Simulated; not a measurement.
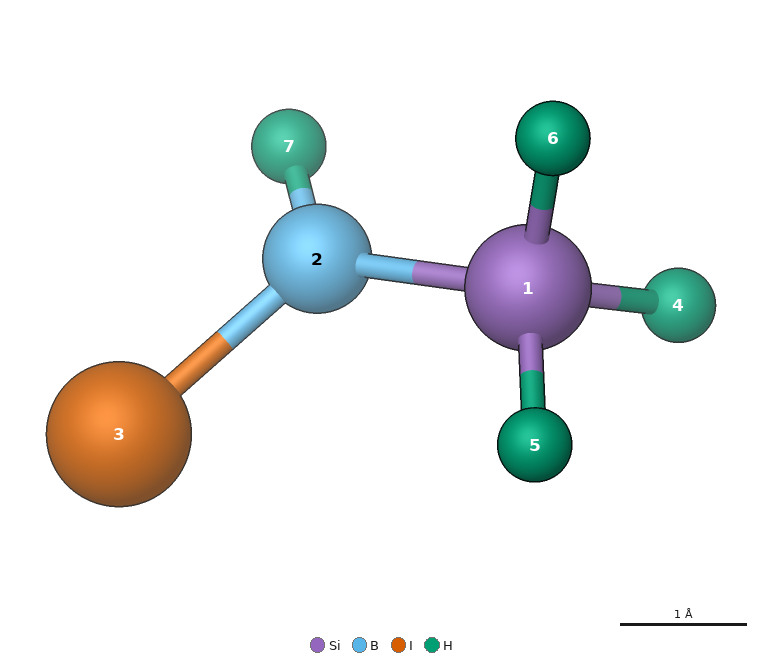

Source: calculation with the program.

Orthographic view. Distant atoms are faded towards the background colour. Geometry: atoms displaced at random (about 0.02 Å) from a stationary point of PBE0-D4.

Write a Z-matrix (Å, degrees) in the order of the atom numbers, with these reference atoms: 2 to 1; 3 to 2, 1; 4 to 1, 2, 3; 5 to 1, 4, 2; 6 to 1, 5, 4; 7 to 2, 1, 6.

```
Si 
B    1   1.997
I    2   2.110   1   120.6
H    1   1.545   2   108.9   3   119.6
H    1   1.503   4   104.4   2   123.2
H    1   1.471   5   110.1   4  -117.2
H    2   1.175   1   125.4   6    57.3
```

The PBE-D4/def2-TZVPP run behind this (7 atoms in its input) took 1.4 s of wall time on 2 threads (processor not recorded). The program was a development build.
